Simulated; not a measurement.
# An S vacancy in chalcopyrite AgGaS2, 63 atoms, charge 0, part 2 of 3

PAW. The steps go on from the part before.

## Step 3: HSE06 single point

in.yaml

```yaml
crystal:
  lattice:
    - [11.304185, 0.000002, -0.000026]
    - [0.000002, 11.304185, -0.000026]
    - [-0.000023, -0.000023, 10.495578]
  atoms:
    - { symbol: Ag, position: [0.002395, 0.000080, 0.001680] }
    - { symbol: Ag, position: [0.999065, 0.510203, 0.994272] }
    - { symbol: Ag, position: [0.500898, 0.002991, 0.002035] }
    - { symbol: Ag, position: [0.502952, 0.499783, 0.998838] }
    - { symbol: Ag, position: [0.002603, 0.251276, 0.251141] }
    - { symbol: Ag, position: [0.999527, 0.739989, 0.257284] }
    - { symbol: Ag, position: [0.502403, 0.249521, 0.253887] }
    - { symbol: Ag, position: [0.504184, 0.750667, 0.260281] }
    - { symbol: Ag, position: [0.249534, 0.997714, 0.749205] }
    - { symbol: Ag, position: [0.254737, 0.499172, 0.749263] }
    - { symbol: Ag, position: [0.758766, 0.997576, 0.749842] }
    - { symbol: Ag, position: [0.684344, 0.543517, 0.718195] }
    - { symbol: Ag, position: [0.250754, 0.257034, 0.500732] }
    - { symbol: Ag, position: [0.252671, 0.752957, 0.503507] }
    - { symbol: Ag, position: [0.758404, 0.252160, 0.504901] }
    - { symbol: Ag, position: [0.679745, 0.703383, 0.527283] }
    - { symbol: Ga, position: [0.998171, 0.996466, 0.501184] }
    - { symbol: Ga, position: [0.994143, 0.503751, 0.504529] }
    - { symbol: Ga, position: [0.501172, 0.000181, 0.502112] }
    - { symbol: Ga, position: [0.524748, 0.509021, 0.514468] }
    - { symbol: Ga, position: [0.251885, 0.997874, 0.249655] }
    - { symbol: Ga, position: [0.255858, 0.501773, 0.255982] }
    - { symbol: Ga, position: [0.753722, 0.995650, 0.250736] }
    - { symbol: Ga, position: [0.751991, 0.502310, 0.251200] }
    - { symbol: Ga, position: [0.251071, 0.252556, 0.999763] }
    - { symbol: Ga, position: [0.255916, 0.748655, 0.994130] }
    - { symbol: Ga, position: [0.752902, 0.255611, 0.997769] }
    - { symbol: Ga, position: [0.750960, 0.748545, 0.997116] }
    - { symbol: Ga, position: [0.998844, 0.253694, 0.747985] }
    - { symbol: Ga, position: [0.994483, 0.747940, 0.745354] }
    - { symbol: Ga, position: [0.501973, 0.250438, 0.748113] }
    - { symbol: Ga, position: [0.522140, 0.741417, 0.735745] }
    - { symbol: S, position: [0.143250, 0.124954, 0.125004] }
    - { symbol: S, position: [0.146199, 0.625329, 0.125165] }
    - { symbol: S, position: [0.645443, 0.125582, 0.124855] }
    - { symbol: S, position: [0.640968, 0.625705, 0.125552] }
    - { symbol: S, position: [0.107640, 0.125400, 0.623522] }
    - { symbol: S, position: [0.110422, 0.624593, 0.625461] }
    - { symbol: S, position: [0.612490, 0.124259, 0.625684] }
    - { symbol: S, position: [0.361799, 0.375301, 0.126980] }
    - { symbol: S, position: [0.362948, 0.872333, 0.125047] }
    - { symbol: S, position: [0.862691, 0.379287, 0.124508] }
    - { symbol: S, position: [0.862511, 0.869983, 0.124496] }
    - { symbol: S, position: [0.374648, 0.108259, 0.377067] }
    - { symbol: S, position: [0.382928, 0.607098, 0.386511] }
    - { symbol: S, position: [0.876544, 0.108690, 0.373869] }
    - { symbol: S, position: [0.860471, 0.618010, 0.389523] }
    - { symbol: S, position: [0.121024, 0.396464, 0.376551] }
    - { symbol: S, position: [0.124954, 0.888777, 0.374036] }
    - { symbol: S, position: [0.629659, 0.390223, 0.375889] }
    - { symbol: S, position: [0.631522, 0.886456, 0.386917] }
    - { symbol: S, position: [0.125249, 0.361499, 0.874497] }
    - { symbol: S, position: [0.122026, 0.854203, 0.873242] }
    - { symbol: S, position: [0.629434, 0.365609, 0.864337] }
    - { symbol: S, position: [0.626840, 0.859973, 0.873909] }
    - { symbol: S, position: [0.399746, 0.379077, 0.621218] }
    - { symbol: S, position: [0.397521, 0.871513, 0.628358] }
    - { symbol: S, position: [0.884091, 0.385128, 0.635654] }
    - { symbol: S, position: [0.884016, 0.865486, 0.614191] }
    - { symbol: S, position: [0.375169, 0.142205, 0.873097] }
    - { symbol: S, position: [0.384211, 0.641408, 0.865721] }
    - { symbol: S, position: [0.876999, 0.141996, 0.875656] }
    - { symbol: S, position: [0.860127, 0.633660, 0.858994] }
  symmetry: { detect: false }
kpoints:
  mp_grid: { grid: [1, 1, 1], shift: [0.25, 0.25, 0.25] }
hamiltonian:
  xc: hse06
scf:
  occupations: { method: fermi_dirac, width: 0.01 }
output:
  forces: true
  eigenvalues: true
  populations: true
  eigenstates: { kpoints: [[0.25, 0.25, 0.25]], e_range: [-6.0, 6.0], localisation: true }
```

Run with:

```bash
dft run in.yaml --threads 8 --pin off --max-ram 118750MiB --runs-dir r --events-out ev --progress --plain --backend cuda --devices 0, --max-vram 170GiB
```

The log of this run was not kept. Its report gave:

| item | value |
| --- | --- |
| plane waves | 26175 |
| k points | 1 |
| bands | 419 |
| electrons | 698 |
| SCF iterations | 23 |
| outer exchange loops | 3 |
| free energy (eV) | -210052.2258 |
| E at zero smearing (eV) | -210052.2258 |
| Fermi energy (eV) | 7.622 |
| largest force (eV/Å) | 0.476 on atom 57 |

Wall time 29 s (1 × NVIDIA GB200 with 8 threads of Arm Neoverse-V2, shared host); peak host memory 4.5 GiB.

Top filled level 6.666 eV, lowest empty level 8.578 eV: 1.91 eV apart at the single k point (¼, ¼, ¼).

The states next to the gap (eigenstates.tsv), from the top filled level:

| level (eV) | spin | filling | atoms sharing it | main element | its share | largest atom |
| --- | --- | --- | --- | --- | --- | --- |
| -0.39 | both | 2.00 | 38.3 | S | 0.61 | – |
| -0.31 | both | 2.00 | 32.6 | S | 0.62 | – |
| -0.25 | both | 2.00 | 43.4 | S | 0.63 | – |
| -0.23 | both | 2.00 | 38.0 | S | 0.61 | – |
| -0.18 | both | 2.00 | 43.3 | S | 0.61 | – |
| -0.13 | both | 2.00 | 27.4 | S | 0.62 | – |
| 0.00 | both | 2.00 | 45.6 | S | 0.63 | – |
| 1.91 | both | 0.00 | 11.9 | Ga | 0.41 | Ga20 (0.18) |

The largest force by HSE06 is 0.48 eV/Å, on S57: the geometry is not this level's minimum.

## Step 4: Elastic band between the two sites

Edit in.yaml of step 3 so:

```diff
@@ -73,9 +73,73 @@
 hamiltonian:
-  xc: hse06
+  xc: pbesol
 scf:
   occupations: { method: fermi_dirac, width: 0.01 }
-output:
-  forces: true
-  eigenvalues: true
-  populations: true
-  eigenstates: { kpoints: [[0.25, 0.25, 0.25]], e_range: [-6.0, 6.0], localisation: true }
+neb:
+  images: 5
+  f_tol: 0.06
+  max_iterations: 90
+  relax_end_points: true
+  final_atoms:
+    - { symbol: Ag, position: [0.002395, 0.000080, 0.001680] }
+    - { symbol: Ag, position: [0.999065, 0.510203, 0.994272] }
+    - { symbol: Ag, position: [0.500898, 0.002991, 0.002035] }
+    - { symbol: Ag, position: [0.502952, 0.499783, 0.998838] }
+    - { symbol: Ag, position: [0.002603, 0.251276, 0.251141] }
+    - { symbol: Ag, position: [0.999527, 0.739989, 0.257284] }
+    - { symbol: Ag, position: [0.502403, 0.249521, 0.253887] }
+    - { symbol: Ag, position: [0.504184, 0.750667, 0.260281] }
+    - { symbol: Ag, position: [0.249534, 0.997714, 0.749205] }
+    - { symbol: Ag, position: [0.254737, 0.499172, 0.749263] }
+    - { symbol: Ag, position: [0.758766, 0.997576, 0.749842] }
+    - { symbol: Ag, position: [0.684344, 0.543517, 0.718195] }
+    - { symbol: Ag, position: [0.250754, 0.257034, 0.500732] }
+    - { symbol: Ag, position: [0.252671, 0.752957, 0.503507] }
+    - { symbol: Ag, position: [0.758404, 0.252160, 0.504901] }
+    - { symbol: Ag, position: [0.679745, 0.703383, 0.527283] }
+    - { symbol: Ga, position: [0.998171, 0.996466, 0.501184] }
+    - { symbol: Ga, position: [0.994143, 0.503751, 0.504529] }
+    - { symbol: Ga, position: [0.501172, 0.000181, 0.502112] }
+    - { symbol: Ga, position: [0.524748, 0.509021, 0.514468] }
+    - { symbol: Ga, position: [0.251885, 0.997874, 0.249655] }
+    - { symbol: Ga, position: [0.255858, 0.501773, 0.255982] }
+    - { symbol: Ga, position: [0.753722, 0.995650, 0.250736] }
+    - { symbol: Ga, position: [0.751991, 0.502310, 0.251200] }
+    - { symbol: Ga, position: [0.251071, 0.252556, 0.999763] }
+    - { symbol: Ga, position: [0.255916, 0.748655, 0.994130] }
+    - { symbol: Ga, position: [0.752902, 0.255611, 0.997769] }
+    - { symbol: Ga, position: [0.750960, 0.748545, 0.997116] }
+    - { symbol: Ga, position: [0.998844, 0.253694, 0.747985] }
+    - { symbol: Ga, position: [0.994483, 0.747940, 0.745354] }
+    - { symbol: Ga, position: [0.501973, 0.250438, 0.748113] }
+    - { symbol: Ga, position: [0.522140, 0.741417, 0.735745] }
+    - { symbol: S, position: [0.143250, 0.124954, 0.125004] }
+    - { symbol: S, position: [0.146199, 0.625329, 0.125165] }
+    - { symbol: S, position: [0.645443, 0.125582, 0.124855] }
+    - { symbol: S, position: [0.640968, 0.625705, 0.125552] }
+    - { symbol: S, position: [0.107640, 0.125400, 0.623522] }
+    - { symbol: S, position: [0.110422, 0.624593, 0.625461] }
+    - { symbol: S, position: [0.612490, 0.124259, 0.625684] }
+    - { symbol: S, position: [0.361799, 0.375301, 0.126980] }
+    - { symbol: S, position: [0.362948, 0.872333, 0.125047] }
+    - { symbol: S, position: [0.862691, 0.379287, 0.124508] }
+    - { symbol: S, position: [0.862511, 0.869983, 0.124496] }
+    - { symbol: S, position: [0.374648, 0.108259, 0.377067] }
+    - { symbol: S, position: [0.382928, 0.607098, 0.386511] }
+    - { symbol: S, position: [0.876544, 0.108690, 0.373869] }
+    - { symbol: S, position: [0.860471, 0.618010, 0.389523] }
+    - { symbol: S, position: [0.121024, 0.396464, 0.376551] }
+    - { symbol: S, position: [0.124954, 0.888777, 0.374036] }
+    - { symbol: S, position: [0.629659, 0.390223, 0.375889] }
+    - { symbol: S, position: [0.631522, 0.886456, 0.386917] }
+    - { symbol: S, position: [0.125249, 0.361499, 0.874497] }
+    - { symbol: S, position: [0.122026, 0.854203, 0.873242] }
+    - { symbol: S, position: [0.629434, 0.365609, 0.864337] }
+    - { symbol: S, position: [0.626840, 0.859973, 0.873909] }
+    - { symbol: S, position: [0.399746, 0.379077, 0.621218] }
+    - { symbol: S, position: [0.609130, 0.625000, 0.625000] }
+    - { symbol: S, position: [0.884091, 0.385128, 0.635654] }
+    - { symbol: S, position: [0.884016, 0.865486, 0.614191] }
+    - { symbol: S, position: [0.375169, 0.142205, 0.873097] }
+    - { symbol: S, position: [0.384211, 0.641408, 0.865721] }
+    - { symbol: S, position: [0.876999, 0.141996, 0.875656] }
+    - { symbol: S, position: [0.860127, 0.633660, 0.858994] }
```

Run with:

```bash
dft run in.yaml --threads 8 --pin off --max-ram 118750MiB --runs-dir r --events-out ev --progress --plain --backend cuda --devices 0, --max-vram 170GiB
```

What it wrote:

```text
Pseudopotentials: kind: paw
Functional definition: PBEsol
  exchange = pbesol_x
  correlation = pbesol_c
parallel-image band execution: 3 concurrent image workers
NEB image 0
Crystal: 63 atoms, lattice volume = 1341.173 Å³
Basis set: ecut = 420 eV, 26175 PW (Γ), exchange–correlation on 160×160×144 points (8 copies of the dense FFT grid, shifted against one another)
Bands: 419, of which v1, the nominal top of the filled ones, is band 349 counted from 1 (348 counted from 0)
Symmetry: 1 space group operations
k-points: 1
Non-local potential: Ag, projectors of the file, l = 0: 3, l = 1: 2, l = 2: 2, l = 3: 1
Non-local potential: Ga, projectors of the file, l = 0: 2, l = 1: 2, l = 2: 3, l = 3: 1
Non-local potential: S, projectors of the file, l = 0: 2, l = 1: 2, l = 2: 2
PAW form: soft (Blöchl's): semilocal exchange-correlation on the pseudo side does not see the compensation charge
PAW frozen core: Ag, regenerated for the run's functional, and the local potential with it (the file was generated under x = pbe(κ = 0.804, μ = 0.2195149727645171), c = pbe(β = 0.06672455060314922))
PAW frozen core: Ga, regenerated for the run's functional, and the local potential with it (the file was generated under x = pbe(κ = 0.804, μ = 0.2195149727645171), c = pbe(β = 0.06672455060314922))
PAW frozen core: S, regenerated for the run's functional, and the local potential with it (the file was generated under x = pbe(κ = 0.804, μ = 0.2195149727645171), c = pbe(β = 0.06672455060314922))
PAW one-centre angular grid: Ag, 590 points (default); XC on 64 Gauss nodes
PAW one-centre angular grid: Ga, 590 points (default); XC on 64 Gauss nodes
PAW one-centre angular grid: S, 110 points (default); XC on 64 Gauss nodes
Initial density: superposition of atomic densities (neutral atoms: chi_scale 0, normalization atom), corrected by the library's trained network
Initial wavefunctions: pseudopotential atomic-orbital guess
Functional: x = pbesol(κ = 0.804, μ = 0.12345679012345678), c = pbesol(β = 0.046)
SCF iter   1: F=—  HF=-207709.939623 eV  |F-HF|=—  |Δ(HF+E_count)|=         —  Δρ=6.17e-3  dr2=7.97e-1  ethr=1.77e-3  ⟨swp⟩=6.0  Hψ=1499  notcnv=0
preconditioner: auto → Resta (q_TF=auto, 2.447 Å⁻¹)  ε∞=5.2  [insulator: Δε(μ)=1.142 eV  Ē_g=11.808 eV  σ=0.010 eV  W_gap=1.00  n_scr=324 (ndim 8)  ℏωp=24.2 eV  f_vac=0.044  D(μ)=0.00/eV (n_scr^D=0)  ε∞_Penn≈5.2]
SCF iter   2: F=—  HF=-207709.772446 eV  |F-HF|=—  |Δ(HF+E_count)|=   1.67e-1  Δρ=2.18e-3  dr2=1.08e-1  ethr=1.14e-4  ⟨swp⟩=2.0  Hψ=661  notcnv=0  defer=65
[... 6 lines of SCF cycles left out ...]
SCF iter   9: F=—  HF=-207709.754060 eV  |F-HF|=—  |Δ(HF+E_count)|=   3.53e-7  Δρ=2.83e-6  dr2=1.25e-7  ethr=1.18e-10  ⟨swp⟩=2.0  Hψ=703  notcnv=0  defer=65
SCF iter  10: F=-207709.754060 eV  HF=-207709.754060 eV  |F-HF|=1.04e-8  |Δ(HF+E_count)|=   5.68e-8  Δρ=9.33e-7  dr2=1.71e-8  ethr=1.43e-11  ⟨swp⟩=3.0  Hψ=1121  notcnv=0
SCF 1 converged in 10 iterations: F = -207709.754060 eV  dr2 = 1.71e-8
NSCF: frozen V_eff on 1 k-points
NEB image 6
[... 9 lines left out ...]
NSCF: frozen V_eff on 1 k-points
NEB end point (image 0): max|allowed force component| = 2.939e-2 eV/Å (the criterion of neb.relax_end_points is 1.200e-2)
NEB end point (image 6): max|allowed force component| = 3.676e1 eV/Å (the criterion of neb.relax_end_points is 1.200e-2)
NEB image 0, for its relaxation
[... 2 lines left out ...]
[... from here the SCF cycle lines were not kept, up to the last twenty ...]
[... 1 line left out ...]
NEB image 0, for its relaxation
[... 1 line left out ...]
NEB image 0
[... 1 line left out ...]
NSCF: frozen V_eff on 1 k-points
NEB end point (image 0): relaxed in 8 SCF iterations, 0.000720 eV lower, largest move of an atom 0.007 Å; not tested for a saddle point
NEB image 6, for its relaxation
[... 1 line left out ...]
NEB image 6, for its relaxation
[... 1 line left out ...]
NEB image 6, for its relaxation
[... 1 line left out ...]
NEB image 6, for its relaxation
[... 1 line left out ...]
NEB image 6, for its relaxation
[... 1 line left out ...]
[... 48 lines left out ...]
[... 2 lines left out ...]
NEB iter  29: max|band force component| = 5.180e-2 eV/Å  barrier→ = 1.6946 eV  barrier← = 1.8068 eV  CI = image 3  Δτ_max = 0.0000 Å  (386 SCF iters)
SCF converged after 8 iterations
Free energy (F): -207708.060199 eV
Harris-Foulkes:  -207708.060199 eV  (|F-HF|=1.13e-8)
Internal energy: -207708.060199 eV  (E = F + TS)
E sigma→0 (E₀):  -207708.060199 eV
Fermi energy:    8.003703 eV
--- Per-component energies (eV) ---
  E_band       = -7237.494648
  E_kinetic    = 13590.671532
  E_local      = -91141.981126  (includes V_loc(G=0)·N_el)
  E_nonlocal   = 9077.082561
  E_hartree    = 40996.334902
  E_xc         = -6986.108684
  E_vxc        = -7351.542643  (∫ρ·V_xc dr)
  E_paw        = -110710.940358  (= ΣΔE_a)
  E_vpaw       = -13404.401718  (= ΣTr[D̂ρ^β])
  E_aug_tail   = 0.002821  (compensation charges beyond the density's cutoff)
  E_ewald      = -62554.013747
  E_core_change = 20.891898  (= ΣΔE_core)
  E_smearing   = -0.000000  (= −TS)
  E_closure    = 0.000000  (closes the sum)
  Σ components = -207708.060199   (vs F -207708.060199, Δ=0.00e0)
--- Forces (eV/Å), atoms counted from 1 ---
  atom   1  Ag     0.00122448    -0.00094905    -0.00071828
  atom   2  Ag    -0.00284894    -0.00178176     0.00139251
[... 9 atoms left out ...]
  atom  12  Ag    -0.00806798     0.00140197    -0.00103584
[... 3 atoms left out ...]
  atom  16  Ag    -0.04538344     0.03421658     0.00713948
[... 2 atoms left out ...]
  atom  19  Ga    -0.02430959     0.01300398     0.02508725
  atom  20  Ga     0.01601175    -0.01581047     0.01192752
[... 11 atoms left out ...]
  atom  32  Ga    -0.00808975     0.00613184     0.02268192
[... 12 atoms left out ...]
  atom  45  S     -0.00742516     0.00829412    -0.00173931
[... 4 atoms left out ...]
  atom  50  S      0.00516982    -0.00911098    -0.01307444
  atom  51  S      0.01820547    -0.02163355    -0.01270540
[... 3 atoms left out ...]
  atom  55  S     -0.01404962    -0.00276413    -0.00678297
  atom  56  S     -0.00238668    -0.00599818     0.00123908
  atom  57  S      0.04917554     0.00625651    -0.02913382
[... 3 atoms left out ...]
  atom  61  S      0.00214360     0.00114236    -0.00469065
[... 2 atoms left out ...]
  max |Σ_I F_I| component: 1.03e-5 eV/Å
--- Band table (eV) ---
[... 1 line left out ...]
--- NEB band (7 images, 29 band iterations, 1502 SCF iterations, 174 more in tests of the images' electronic states and relaxations of end points) ---
  forward barrier  = 1.694580 eV
  backward barrier = 1.806764 eV
  lagrangian_above_aufbau_ev (what the smearing adds, to first order; not taken off the barriers): saddle image -0.000000 eV, end points -0.000000 and -0.000000 eV
  climbing image's point = a first-order saddle point (lowest curvatures found: -0.23 and 0.42 eV/Å²)
  energies are F+E_penalty+E_count in eV, relative to image 0
  image     s (Å)  Δ vs image 0  max|band force component| (eV/Å)
      0    0.0000      0.000000                                 —
      1    1.2982      0.421339                          2.525e-2
      2    2.5963      1.026926                          5.180e-2
  *   3    3.8955      1.694580                          4.951e-2
      4    5.0026      1.088776                          1.879e-2
      5    6.1097      0.320702                          1.639e-2
      6    7.2169     -0.112183                                 —
  saddle-point geometry (image 3):
  cell:  # Å, volume = 1341.1732 Å³
    - [11.304185, 2.0e-6, -2.6e-5]
    - [2.0e-6, 11.304185, -2.6e-5]
    - [-2.3e-5, -2.3e-5, 10.495578]
  atoms:
    - { symbol: Ag, position: [0.004360736721961671, -0.00509508956409034, -0.0014723655159020767] }
    - { symbol: Ag, position: [0.9957080105786359, 0.5005970774467341, 0.9866262094151286] }
[... 9 atoms left out ...]
    - { symbol: Ag, position: [0.7947832561414347, 0.4758453202554282, 0.7813868228312867] }
[... 3 atoms left out ...]
    - { symbol: Ag, position: [0.6737601374052568, 0.6886622887908262, 0.49092372597458206] }
[... 3 atoms left out ...]
    - { symbol: Ga, position: [0.5057177200528196, 0.5205134923420303, 0.4863876163509327] }
[... 11 atoms left out ...]
    - { symbol: Ga, position: [0.4522418584642638, 0.811509279648017, 0.7928357033361021] }
[... 12 atoms left out ...]
    - { symbol: S, position: [0.36728258967289884, 0.6114181315797298, 0.3569959710767082] }
[... 4 atoms left out ...]
    - { symbol: S, position: [0.6210350754669334, 0.38832574104050505, 0.3704187016897493] }
[... 4 atoms left out ...]
    - { symbol: S, position: [0.6311183957996686, 0.8682339292405528, 0.8779704153990538] }
    - { symbol: S, position: [0.4009960208605331, 0.3927298904054805, 0.6226446260124646] }
[... 4 atoms left out ...]
    - { symbol: S, position: [0.37328098313559155, 0.6485593685798016, 0.8937589424294969] }
[... 2 atoms left out; the next input holds them all, rounded ...]
```

It took 79 s on 1 × NVIDIA GB200 with 8 threads of Arm Neoverse-V2, shared host; peak host memory 3 GiB.

The converged band, image by image:

| image | path (Å) | energy (eV) | S57: x | y | z (Å) |
| --- | --- | --- | --- | --- | --- |
| 0 | 0.00 | 0.000 | 4.495 | 9.850 | 6.596 |
| 1 | 1.30 | 0.421 | 4.501 | 9.727 | 6.426 |
| 2 | 2.60 | 1.027 | 4.823 | 9.395 | 6.311 |
| 3 | 3.90 | 1.695 | 5.496 | 8.590 | 6.140 |
| 4 | 5.00 | 1.089 | 5.821 | 7.933 | 6.136 |
| 5 | 6.11 | 0.321 | 6.460 | 7.372 | 6.527 |
| 6 | 7.22 | -0.112 | 6.794 | 7.109 | 6.594 |

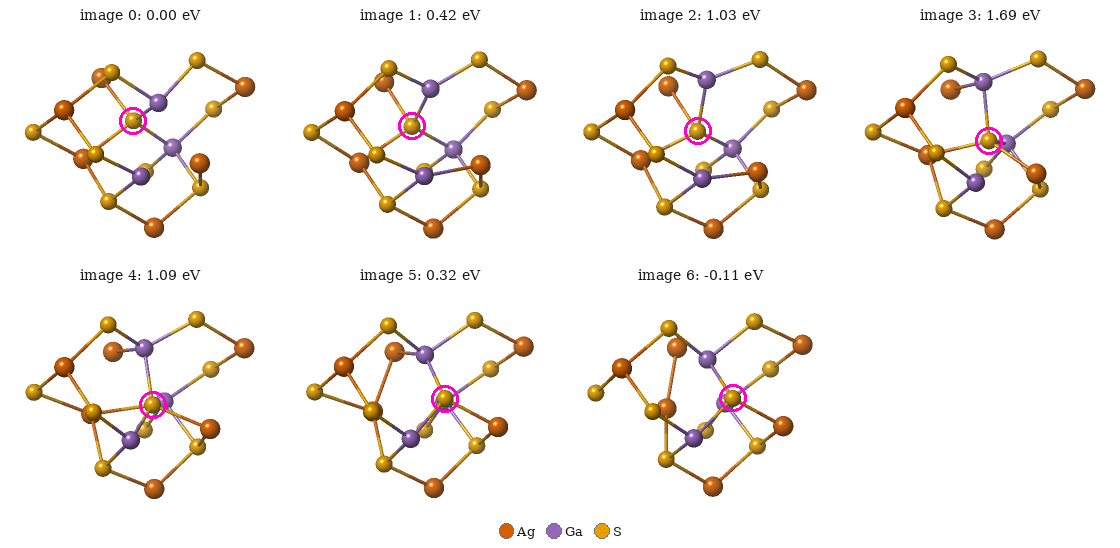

The atoms about the path in each image; S57 is ringed.

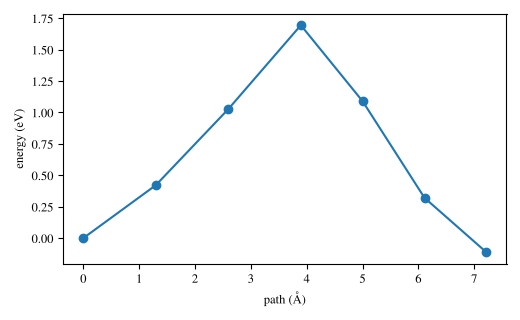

Energy along the path.

At the highest image the nearest atoms to S57 are Ga32 at 2.29 Å, Ag16 at 2.47 Å, Ag14 at 2.56 Å, Ga19 at 2.57 Å, Ga20 at 2.91 Å.

The barrier read from these images is 1.69 eV, at the single k point (¼, ¼, ¼) in a cell of 63 atoms.

(Continued in part 3 of 3.)
